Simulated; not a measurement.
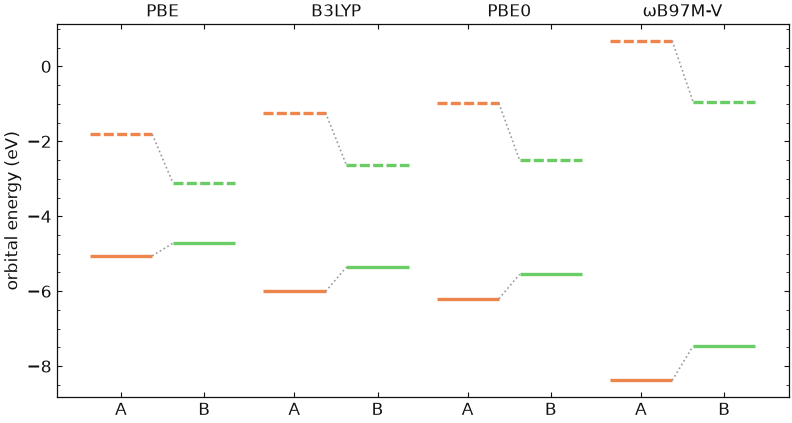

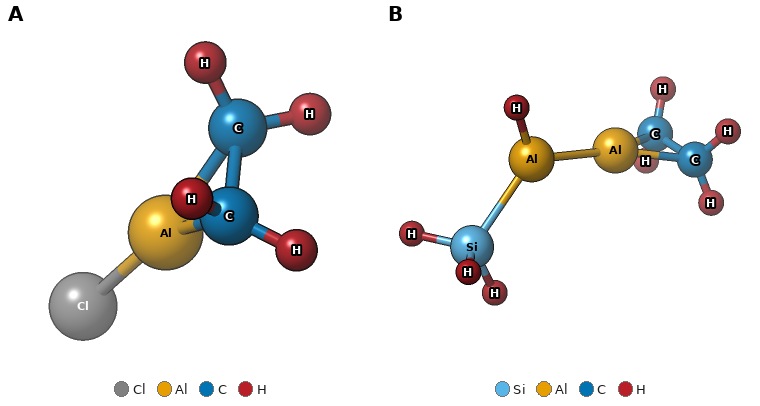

One change: A, C₂H₄AlCl (SMILES [Cl][Al]1[CH2][CH2]1), becomes B, C₂H₈Al₂Si (SMILES [SiH3][AlH][Al]1[CH2][CH2]1). Cl on Al is replaced by AlSiH₄ (bound through Al). HOMO (solid) and LUMO (dashed) computed in def2-TZVPP at PBE0-D4/def2-TZVP geometries, both minima by their frequencies, gas phase. Empty levels above zero depend strongly on the basis.

### What does the change do to HOMO and LUMO?

PBE: the HOMO rises by 0.34 eV, the LUMO falls by 1.30 eV, and the separation goes from 3.24 to 1.60 eV. B3LYP: the HOMO rises by 0.65 eV, the LUMO falls by 1.39 eV, and the separation goes from 4.77 to 2.73 eV. PBE0: the HOMO rises by 0.65 eV, the LUMO falls by 1.53 eV, and the separation goes from 5.22 to 3.04 eV. ωB97M-V: the HOMO rises by 0.91 eV, the LUMO falls by 1.62 eV, and the separation goes from 9.06 to 6.52 eV.

### Do the functionals agree on the effect?

They agree on the direction for both levels; the HOMO shift lies between 0.34 and 0.91 eV and the LUMO shift between −1.62 and −1.30 eV, while the separations themselves differ by up to 5.8 eV between functionals.

Known limits of this run: one conformer of each flexible molecule.
